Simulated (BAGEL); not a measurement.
# B2SiH3OF (SMILES FB1BO[SiH2]1) at HF/STO-3G (density fitting with qzvpp-jkfit)

What is the vertical singlet–triplet gap of B2SiH3OF at HF/STO-3G (density fitting with qzvpp-jkfit)? 

Program for the calculation: BAGEL 1.2.2.

2 further runs of the same task are left out: 2 set aside as unsound or not needed.

## 1. The molecule

B2SiH3OF: 8 atoms, total charge 0, spin state singlet. As SMILES, `FB1BO[SiH2]1`. Geometry: relaxed at PBE0-D4/def2-TZVP.

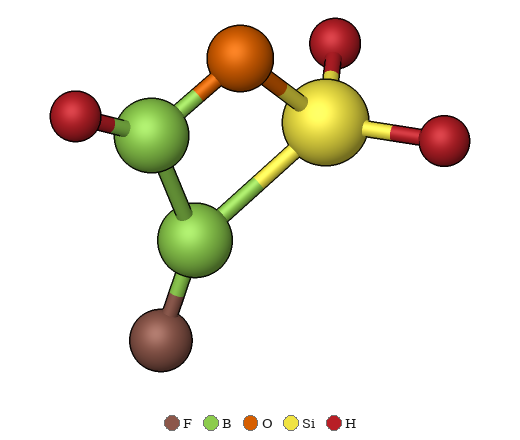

The structure, seen from a chosen angle (fluorine brown, boron green, oxygen orange, silicon yellow, hydrogen red).

## 2. A single-point energy at HF/STO-3G (density fitting with qzvpp-jkfit)

input.json reads:

```json
{ "bagel" : [

{
  "title" : "molecule",
  "basis" : "sto-3g",
  "df_basis" : "qzvpp-jkfit",
  "angstrom" : true,
  "geometry" : [
    { "atom" : "F", "xyz" : [      -0.634600,      -0.912100,       2.235600 ] },
    { "atom" : "B", "xyz" : [      -0.229200,      -0.367200,       1.119900 ] },
    { "atom" : "B", "xyz" : [       0.848600,       0.890900,       0.568500 ] },
    { "atom" : "O", "xyz" : [       0.644400,       0.766700,      -0.775900 ] },
    { "atom" : "Si", "xyz" : [      -0.499600,      -0.513000,      -0.897400 ] },
    { "atom" : "H", "xyz" : [       1.607300,       1.712300,       0.996800 ] },
    { "atom" : "H", "xyz" : [      -1.722100,      -0.018900,      -1.588700 ] },
    { "atom" : "H", "xyz" : [       0.077300,      -1.615700,      -1.714600 ] }
  ]
},

{ "title" : "hf", "charge" : 0 },

{ "title" : "print", "file" : "orbitals.molden", "orbitals" : true }

]}
```

Launch:

```
$ BAGEL_NUM_THREADS=1 BAGEL input.json > input.out
```

What it wrote:

```text
* using 1 threads per process

  ===============================================================
  ===============================================================

  *** Geometry ***

  { "atom" : "F", "xyz" : [     -1.199220,     -1.723619,      4.224672 ] },
  { "atom" : "B", "xyz" : [     -0.433125,     -0.693907,      2.116304 ] },
  { "atom" : "B", "xyz" : [      1.603622,      1.683557,      1.074309 ] },
  { "atom" : "O", "xyz" : [      1.217740,      1.448853,     -1.466239 ] },
  { "atom" : "Si", "xyz" : [     -0.944107,     -0.969430,     -1.695840 ] },
  { "atom" : "H", "xyz" : [      3.037357,      3.235778,      1.883679 ] },
  { "atom" : "H", "xyz" : [     -3.254297,     -0.035716,     -3.002208 ] },
  { "atom" : "H", "xyz" : [      0.146076,     -3.053231,     -3.240124 ] },

  Number of auxiliary basis functions:      486

  Since a DF basis is specified, we compute 2- and 3-index integrals:
    o Being stored without compression. Storage requirement is 0.004 GB

  Number of basis functions:       32
  Number of electrons      :       44

    * METHOD: MOLECULE                             0.15

  *** RHF ***

  === Nuclear Repulsion ===
   185.3810028628

      * DIIS with orbital gradients will be used.

  === RHF iteration (sto-3g) ===
      0       -507.92647534          0.01879465           0.02
      1       -508.02772266          0.00918444           0.02
      2       -508.04915736          0.00157945           0.02
      3       -508.05051692          0.00039306           0.02
      4       -508.05059223          0.00008525           0.02
      5       -508.05059795          0.00001709           0.02
      6       -508.05059817          0.00000471           0.02
      7       -508.05059818          0.00000169           0.02
      8       -508.05059818          0.00000050           0.02
      9       -508.05059818          0.00000020           0.02
     10       -508.05059818          0.00000007           0.02
     11       -508.05059818          0.00000002           0.02
     12       -508.05059818          0.00000001           0.02
    * SCF iteration converged.

    * Permanent dipole moment:
           (    0.517616,     0.586716,    -0.041897) a.u.

    * METHOD: HF                                   0.34

    * METHOD: PRINT                                0.00

  ===============================================================
```

Run time: 0.66 s. Hardware: 1 thread of Arm Neoverse V2, shared host.

## 3. The triplet

input.json reads:

```json
{ "bagel": [

{
  "title": "molecule",
  "basis": "sto-3g",
  "df_basis": "qzvpp-jkfit",
  "angstrom": "true",
  "geometry": [
    { "atom": "F", "xyz": [   -0.634600,   -0.912100,    2.235600 ] },
    { "atom": "B", "xyz": [   -0.229200,   -0.367200,    1.119900 ] },
    { "atom": "B", "xyz": [    0.848600,    0.890900,    0.568500 ] },
    { "atom": "O", "xyz": [    0.644400,    0.766700,   -0.775900 ] },
    { "atom": "Si", "xyz": [   -0.499600,   -0.513000,   -0.897400 ] },
    { "atom": "H", "xyz": [    1.607300,    1.712300,    0.996800 ] },
    { "atom": "H", "xyz": [   -1.722100,   -0.018900,   -1.588700 ] },
    { "atom": "H", "xyz": [    0.077300,   -1.615700,   -1.714600 ] }
  ]
},
{
  "title": "uhf",
  "nopen": 2
},
{
  "title": "print",
  "file": "orbitals.molden",
  "orbitals": "true"
}

]}
```

Launch:

```
$ BAGEL_NUM_THREADS=1 BAGEL input.json > input.out
```

What it wrote:

```text
* using 1 threads per process

  ===============================================================
  ===============================================================

  *** Geometry ***

  { "atom" : "F", "xyz" : [     -1.199220,     -1.723619,      4.224672 ] },
  { "atom" : "B", "xyz" : [     -0.433125,     -0.693907,      2.116304 ] },
  { "atom" : "B", "xyz" : [      1.603622,      1.683557,      1.074309 ] },
  { "atom" : "O", "xyz" : [      1.217740,      1.448853,     -1.466239 ] },
  { "atom" : "Si", "xyz" : [     -0.944107,     -0.969430,     -1.695840 ] },
  { "atom" : "H", "xyz" : [      3.037357,      3.235778,      1.883679 ] },
  { "atom" : "H", "xyz" : [     -3.254297,     -0.035716,     -3.002208 ] },
  { "atom" : "H", "xyz" : [      0.146076,     -3.053231,     -3.240124 ] },

  Number of auxiliary basis functions:      486

  Since a DF basis is specified, we compute 2- and 3-index integrals:
    o Being stored without compression. Storage requirement is 0.004 GB

  Number of basis functions:       32
  Number of electrons      :       44

    * METHOD: MOLECULE                             0.15

  *** Open-shell HF ***

  === Nuclear Repulsion ===
   185.3810028628

      * DIIS with orbital gradients will be used.

  === UHF iteration (sto-3g) ===
      0       -507.76937255          0.03705394           0.04
      1       -507.89145880          0.01720853           0.04
      2       -507.91369715          0.00750658           0.04
      3       -507.91930958          0.00198221           0.04
      4       -507.92118475          0.00102346           0.04
      5       -507.92183587          0.00054969           0.04
      6       -507.92207552          0.00013858           0.04
      7       -507.92208989          0.00005809           0.04
      8       -507.92209385          0.00002537           0.04
      9       -507.92209483          0.00001732           0.04
     10       -507.92209548          0.00001089           0.04
     11       -507.92209562          0.00000717           0.04
     12       -507.92209567          0.00000422           0.04
     13       -507.92209569          0.00000175           0.04
     14       -507.92209569          0.00000104           0.04
     15       -507.92209570          0.00000066           0.04
     16       -507.92209570          0.00000034           0.04
     17       -507.92209570          0.00000008           0.04
     18       -507.92209570          0.00000004           0.04
     19       -507.92209570          0.00000002           0.04
     20       -507.92209570          0.00000001           0.04
     21       -507.92209570          0.00000001           0.04
    * SCF iteration converged.

    * S^2 (UHF) is 2.0066

    * Permanent dipole moment:
           (    0.375142,     0.397516,     0.321866) a.u.

    * METHOD: UHF                                  0.96

    * METHOD: PRINT                                0.00

  ===============================================================
```

Run time: 1.3 s. Hardware: 1 thread of Arm Neoverse V2, shared host.

## 4. What came out

Level: HF/STO-3G (density fitting with qzvpp-jkfit).

| quantity | value |
| --- | --- |
| singlet: total energy | -508.05060 Eh |
| singlet: dipole moment | 1.99 D |
| singlet: HOMO energy | -7.22 eV |
| singlet: LUMO energy | 5.99 eV |
| singlet: HOMO–LUMO gap | 13.21 eV |
| triplet: total energy | -507.92210 Eh |
| triplet: dipole moment | 1.61 D |
| triplet: ⟨S²⟩ | 2.007 |
| vertical energy of the triplet above the singlet | 3.497 eV |

At this shape the triplet lies 3.50 eV (81 kcal/mol) above the singlet. In a minimal basis such a difference can be off by several eV, whatever the method.
